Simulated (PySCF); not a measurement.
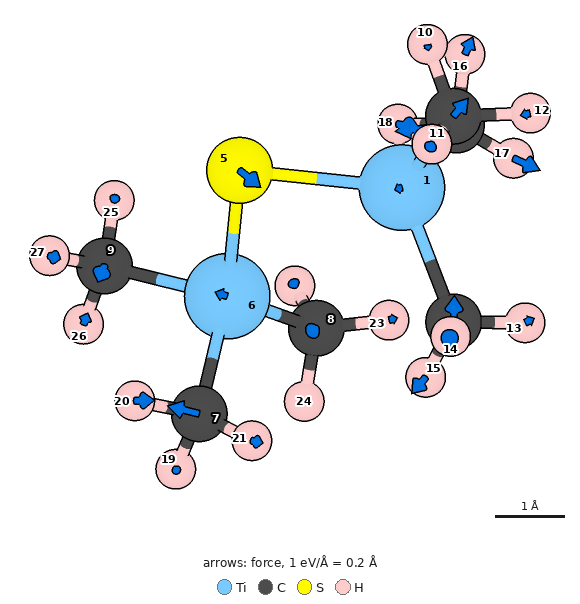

Starting geometry of C$_{6}$H$_{18}$STi$_{2}$ with the computed forces as blue arrows. Style: ball-and-stick. Shown from a free direction.

The start comes from GFN2-xTB. Its atoms were then displaced at random by about 0.03 Å.

Method: PySCF 2.14.0, density-fitted response routines, PBE0-D3(BJ)/def2-SVP geometry optimisation, gas phase. 

Question: Is this structure relaxed? If not, where do the atoms go?

Answer: It isn't relaxed: the largest force vector, on a C atom, is 4.63 eV/Å. The final displacements have little in common with the starting forces (cosine between the two patterns 0.12). The largest move after the best rigid fit is that of an H atom, 0.60 Å. Largest moves by element: H 0.60 Å, S 0.45 Å, C 0.33 Å, Ti 0.22 Å. Some distances before and after: S–Ti 2.407 → 2.278 Å, C–H 1.201 → 1.102 Å, C–Ti 2.137 → 2.051 Å, C–Ti 2.113 → 2.042 Å. Bond angles that change, for instance: Ti–S–Ti 85.0° → 101.0°, S–Ti–C 127.3° → 113.3°, S–Ti–C 102.3° → 109.5°. After 19 geometry steps the energy has fallen by 1.145 eV. Cost: 9.5 min on 2 threads of Intel(R) Xeon(R) Platinum 8559C, with other jobs on the host.
